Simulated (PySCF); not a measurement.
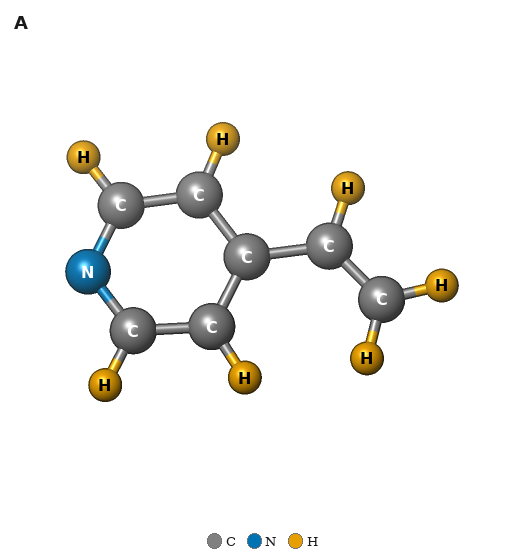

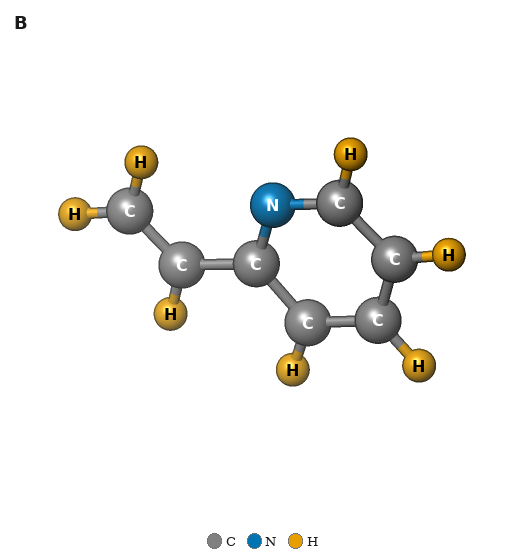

2 stationary structures of one formula. Geometries: PBE0-D3(BJ)/def2-SVP. Electronic energies: PBE0-D3(BJ)/def2-SVP (PySCF 2.14.0), without zero-point energy. No frequency run is at hand to confirm each as a minimum. Each is one conformer, not always the lowest.

> Rank them by energy, lowest first.

B is lowest; A lies 0.101 eV above it. A is `C=Cc1ccncc1`, B is `C=Cc1ccccn1`.

Timing: of two timed runs behind this (PBE0-D3(BJ)/def2-SVP geometry optimisation; inputs of 15 atoms), the shorter took 26 s of wall time and the longer 39 s, on one thread (processor not recorded).
